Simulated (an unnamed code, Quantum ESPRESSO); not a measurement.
# Ru(0001) under a row of overlayers, part 7 of 9

Which overlayers raise and which lower the work function of Ru(0001), and does electronegativity predict it?

Quantum ESPRESSO 7.5; plane-wave DFT, PBE, GBRV ultrasoft pseudopotentials; geometry by the unnamed code with PAW datasets.

So far. Step 9 (SCF with pw.x, Sn overlayer): The covered face stands at 3.58 eV against 5.07 eV when clean. Step 9 (SCF with pw.x, Sn overlayer): Inside the slab this potential holds the local part of the pseudopotentials, which can be repulsive at the nuclei; only its value in the vacuum has a meaning of its own.

## (10) Projections on atomic orbitals, Sn overlayer

Sn.pdos.in

```
&projwfc
  prefix = 'Sn.esm'
  outdir = './out'
  filpdos = 'Sn.pdos'
  Emin = -12.314
  Emax = -0.314
  DeltaE = 0.1
  ngauss = 0
  degauss = 0.01
/
```

Command:

```sh
OMP_NUM_THREADS=1 mpirun -n 4 projwfc.x -in Sn.pdos.in > Sn.pdos.out
```

Numbers of over 12 decimals in the logs are rounded to 6 here.

What it wrote:

```text
[banner, memory and clock lines left out]
Program PROJWFC v.7.5 starts

          URL

     ./out/Sn.esm.save/

     IMPORTANT: XC functional enforced from input :
     Exchange-correlation= PBE
                           (   1   4   3   4   0   0   0)
     Any further DFT definition will be discarded
     Please, verify this is what you really want

     negative rho (up, down):  3.105E-01 0.000E+00

     Gaussian broadening (read from input): ngauss,degauss=   0    0.010000

     Calling projwave ....
     one sub-group per band group will be used

     linear algebra parallelized on   4 procs

  Problem Sizes
  natomwfc =           61
  nx       =           31
  nbnd     =           47
  nkstot   =           19
  npwx     =         1173
  nkb      =           90

     Atomic states used for projection
     (read from pseudopotential files):

     state #   1: atom   1 (Ru ), wfc  1 (l=0 m= 1)
     state #   2: atom   1 (Ru ), wfc  2 (l=1 m= 1)
     state #   3: atom   1 (Ru ), wfc  2 (l=1 m= 2)
     state #   4: atom   1 (Ru ), wfc  2 (l=1 m= 3)
     state #   5: atom   1 (Ru ), wfc  3 (l=2 m= 1)
     state #   6: atom   1 (Ru ), wfc  3 (l=2 m= 2)
     state #   7: atom   1 (Ru ), wfc  3 (l=2 m= 3)
     state #   8: atom   1 (Ru ), wfc  3 (l=2 m= 4)
     state #   9: atom   1 (Ru ), wfc  3 (l=2 m= 5)
     state #  10: atom   1 (Ru ), wfc  4 (l=0 m= 1)
     state #  11: atom   1 (Ru ), wfc  5 (l=1 m= 1)
     state #  12: atom   1 (Ru ), wfc  5 (l=1 m= 2)
     state #  13: atom   1 (Ru ), wfc  5 (l=1 m= 3)
     state #  14: atom   2 (Ru ), wfc  1 (l=0 m= 1)
     state #  15: atom   2 (Ru ), wfc  2 (l=1 m= 1)
     state #  16: atom   2 (Ru ), wfc  2 (l=1 m= 2)
     state #  17: atom   2 (Ru ), wfc  2 (l=1 m= 3)
     state #  18: atom   2 (Ru ), wfc  3 (l=2 m= 1)
     state #  19: atom   2 (Ru ), wfc  3 (l=2 m= 2)
     state #  20: atom   2 (Ru ), wfc  3 (l=2 m= 3)
     state #  21: atom   2 (Ru ), wfc  3 (l=2 m= 4)
     state #  22: atom   2 (Ru ), wfc  3 (l=2 m= 5)
     state #  23: atom   2 (Ru ), wfc  4 (l=0 m= 1)
     state #  24: atom   2 (Ru ), wfc  5 (l=1 m= 1)
     state #  25: atom   2 (Ru ), wfc  5 (l=1 m= 2)
     state #  26: atom   2 (Ru ), wfc  5 (l=1 m= 3)
     state #  27: atom   3 (Ru ), wfc  1 (l=0 m= 1)
     state #  28: atom   3 (Ru ), wfc  2 (l=1 m= 1)
     state #  29: atom   3 (Ru ), wfc  2 (l=1 m= 2)
     state #  30: atom   3 (Ru ), wfc  2 (l=1 m= 3)
     state #  31: atom   3 (Ru ), wfc  3 (l=2 m= 1)
     state #  32: atom   3 (Ru ), wfc  3 (l=2 m= 2)
     state #  33: atom   3 (Ru ), wfc  3 (l=2 m= 3)
     state #  34: atom   3 (Ru ), wfc  3 (l=2 m= 4)
     state #  35: atom   3 (Ru ), wfc  3 (l=2 m= 5)
     state #  36: atom   3 (Ru ), wfc  4 (l=0 m= 1)
     state #  37: atom   3 (Ru ), wfc  5 (l=1 m= 1)
     state #  38: atom   3 (Ru ), wfc  5 (l=1 m= 2)
     state #  39: atom   3 (Ru ), wfc  5 (l=1 m= 3)
     state #  40: atom   4 (Ru ), wfc  1 (l=0 m= 1)
     state #  41: atom   4 (Ru ), wfc  2 (l=1 m= 1)
     state #  42: atom   4 (Ru ), wfc  2 (l=1 m= 2)
     state #  43: atom   4 (Ru ), wfc  2 (l=1 m= 3)
     state #  44: atom   4 (Ru ), wfc  3 (l=2 m= 1)
     state #  45: atom   4 (Ru ), wfc  3 (l=2 m= 2)
     state #  46: atom   4 (Ru ), wfc  3 (l=2 m= 3)
     state #  47: atom   4 (Ru ), wfc  3 (l=2 m= 4)
     state #  48: atom   4 (Ru ), wfc  3 (l=2 m= 5)
     state #  49: atom   4 (Ru ), wfc  4 (l=0 m= 1)
     state #  50: atom   4 (Ru ), wfc  5 (l=1 m= 1)
     state #  51: atom   4 (Ru ), wfc  5 (l=1 m= 2)
     state #  52: atom   4 (Ru ), wfc  5 (l=1 m= 3)
     state #  53: atom   5 (Sn ), wfc  1 (l=2 m= 1)
     state #  54: atom   5 (Sn ), wfc  1 (l=2 m= 2)
     state #  55: atom   5 (Sn ), wfc  1 (l=2 m= 3)
     state #  56: atom   5 (Sn ), wfc  1 (l=2 m= 4)
     state #  57: atom   5 (Sn ), wfc  1 (l=2 m= 5)
     state #  58: atom   5 (Sn ), wfc  2 (l=0 m= 1)
     state #  59: atom   5 (Sn ), wfc  3 (l=1 m= 1)
     state #  60: atom   5 (Sn ), wfc  3 (l=1 m= 2)
     state #  61: atom   5 (Sn ), wfc  3 (l=1 m= 3)

[... projections of each state ...]
Lowdin Charges:

     Atom #   1: total charge =  15.9696, s =  2.3629,
     Atom #   1: total charge =  15.9696, p =  6.9068, pz=  2.2361, px=  2.3353, py=  2.3353,
     Atom #   1: total charge =  15.9696, d =  6.6998, dz2=  1.2857, dxz=  1.3855, dyz=  1.3855, dx2-y2=  1.3215, dxy=  1.3215,
     Atom #   2: total charge =  15.9825, s =  2.3088,
     Atom #   2: total charge =  15.9825, p =  7.0572, pz=  2.3590, px=  2.3491, py=  2.3491,
     Atom #   2: total charge =  15.9825, d =  6.6165, dz2=  1.3339, dxz=  1.2993, dyz=  1.2993, dx2-y2=  1.3420, dxy=  1.3420,
     Atom #   3: total charge =  15.9916, s =  2.3025,
     Atom #   3: total charge =  15.9916, p =  7.0531, pz=  2.3644, px=  2.3443, py=  2.3443,
     Atom #   3: total charge =  15.9916, d =  6.6360, dz2=  1.3061, dxz=  1.3414, dyz=  1.3414, dx2-y2=  1.3235, dxy=  1.3235,
     Atom #   4: total charge =  16.2568, s =  2.3474,
     Atom #   4: total charge =  16.2568, p =  7.1168, pz=  2.3512, px=  2.3828, py=  2.3828,
     Atom #   4: total charge =  16.2568, d =  6.7926, dz2=  1.3343, dxz=  1.4005, dyz=  1.4005, dx2-y2=  1.3286, dxy=  1.3286,
     Atom #   5: total charge =  13.6430, s =  1.3374,
     Atom #   5: total charge =  13.6430, p =  2.3256, pz=  0.8776, px=  0.7240, py=  0.7240,
     Atom #   5: total charge =  13.6430, d =  9.9800, dz2=  1.9957, dxz=  1.9976, dyz=  1.9976, dx2-y2=  1.9946, dxy=  1.9946,
     Spilling Parameter:   0.0020

Note: The following floating-point exceptions are signalling: IEEE_DIVIDE_BY_ZERO IEEE_UNDERFLOW_FLAG
Note: The following floating-point exceptions are signalling: IEEE_DIVIDE_BY_ZERO IEEE_UNDERFLOW_FLAG
Note: The following floating-point exceptions are signalling: IEEE_DIVIDE_BY_ZERO IEEE_UNDERFLOW_FLAG
Note: The following floating-point exceptions are signalling: IEEE_DIVIDE_BY_ZERO IEEE_UNDERFLOW_FLAG
```

Read from the output:

```
spilling of the projection : 0.002
```

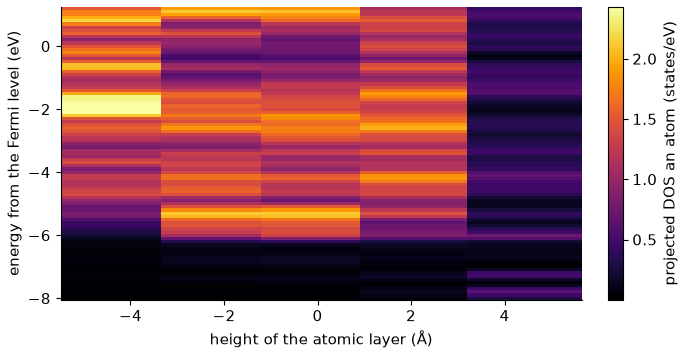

Projected DOS an atom over height of the atomic layer and energy from the Fermi level. Columns are the atomic layers from the bottom up.

The atomic orbitals miss 0.2 % of the occupied states; for empty states the projections can miss much more.

## (11) Relaxation with the unnamed code, Pb overlayer

Level of this step: plane-wave DFT, PBE, unnamed-code PAW (unnamed code).

System of this step: Ru(0001), 4 layers, one monolayer of Pb on fcc sites. The cell holds 5 atoms: 4 Ru and 1 Pb. Cell: a = 2.700 Å, b = 2.700 Å, c = 25.415 Å, α = 90.0°, β = 90.0°, γ = 60.0°. It derives from Ru. Vacuum lies along c.

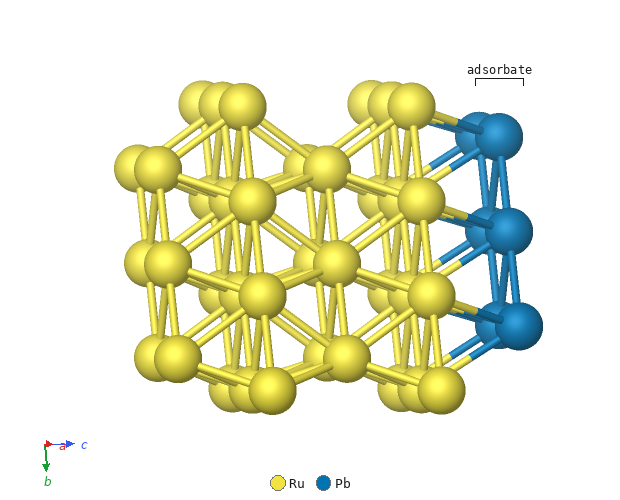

The cell of this step (ruthenium yellow, lead blue). 2×3×1 cells are drawn. Some periodic images of atoms are drawn too.

input.yaml

```yaml
crystal:
  lattice:
    - [2.7, 0.0, 0.0]
    - [1.35, 2.3382685902, 0.0]
    - [0.0, 0.0, 25.4152]
  atoms:
    - { symbol: Ru, position: [0.6666666667, 0.6666666667, 0.3265762221] }
    - { symbol: Ru, position: [0.0, 0.0, 0.4107148478] }
    - { symbol: Ru, position: [0.6666666667, 0.6666666667, 0.4948534735] }
    - { symbol: Ru, position: [0.0, 0.0, 0.5789920992] }
    - { symbol: Pb, position: [0.3333333333, 0.3333333333, 0.6761421866] }
kpoints:
  mp_grid: { grid: [12, 12, 1] }
hamiltonian:
  xc: pbe
scf:
  occupations: { method: fermi_dirac, width: 0.1 }
  convergence: { dr2_threshold: 1.0e-08 }
efield:
  axis: 3
  dipole_correction: true
  ramp_position: 0.97
  ramp_width: 0.04
relax:
  f_tol: 0.01
  constraints: [{ sites: [0, 1] }]
output:
  write_potential: true
  write_density: true
  volumetric_format: npy
```

Command:

```sh
dft run input.yaml --threads 4 --pin off --max-ram 8192MiB --backend cpu --events-out ev --progress --plain --runs-dir out
```

What it wrote:

```text
[...]
Crystal: 5 atoms, lattice volume = 160.454 Å³
Basis set: ecut = 420 eV, 3199 PW (Γ), exchange–correlation on 40×40×360 points (8 copies of the dense FFT grid, shifted against one another)
Bands: 47, of which v1, the nominal top of the filled ones, is band 39 counted from 1 (38 counted from 0)
Symmetry: 6 space group operations
[...]
--- Relaxed structure (5 steps of the walk, 5 accepted, 0 SCFs on fresh bases) ---
  F+E_penalty+E_count = -35417.29937772 eV   max|allowed force component| = 8.411e-4 eV/Å
  atoms:
    - { symbol: Ru, position: [0.666667, 0.666667, 0.3265762221] }
[...]
- { symbol: Ru, position: [0.666667, 0.666667, 0.495329] }
[...]
- { symbol: Pb, position: [0.333333, 0.333333, 0.680443] }
[key lines of the parts left out:]
SCF converged after 6 iterations
Free energy (F): -35417.299378 eV
Fermi energy:    8.124288 eV
Dipole field:    D = 0.076799 V/Å  (p = 0.068100 e·Å, saw-weighted, corrected)
Work function:   Φ+ = 3.0814 eV   Φ− = 5.0333 eV
```

Wall time 18 s (4 threads); peak memory 0.44 GiB; 69 s of CPU time.

Relaxation path:

| step | energy less that of the first step (eV) | largest force component (eV/Å) |
| --- | --- | --- |
| 1 | 0.0000 | 0.7594 |
| 2 | -0.0088 | 0.4688 |
| 3 | -0.0144 | 0.4714 |
| 4 | -0.0388 | 0.0175 |
| 5 | -0.0388 | 0.0008 |

The atoms that moved most (Å):

| atom | dx | dy | dz | length |
| --- | --- | --- | --- | --- |
| Pb5 | 0.000 | 0.000 | 0.109 | 0.109 |
| Ru4 | 0.000 | 0.000 | -0.025 | 0.025 |
| Ru3 | 0.000 | 0.000 | 0.012 | 0.012 |

The relaxation lowers the energy by 8 meV an atom. Held were the atoms numbered 1 and 2; the forces quoted are those on the free ones.

This step gave:

```
free energy                     : -35417.2994 eV
energy at zero smearing         : -35417.2168 eV
smearing term TS                : 0.1651 eV
Fermi energy                    : 8.124 eV
work function of the upper face : 3.081 eV
work function of the lower face : 5.033 eV
dipole along the normal         : 0.06810 e·Å
```

(Continued in part 8 of 9.)

[Logs are printed without paths, hosts, clocks, repeated set-up lines and the standing remarks that a program may print on its own settings, such as how far it seeks lower states.]

[Hosts, paths, dates, database ids (printed as entryN), source tags and the programs' standing remarks are cut or masked in the printed files.]

[Maps of the electrostatic potential energy from the unnamed code leave out the sawtooth potential of an applied field or a dipole correction, so their vacuum need not be flat; planar profiles and work functions include it.]
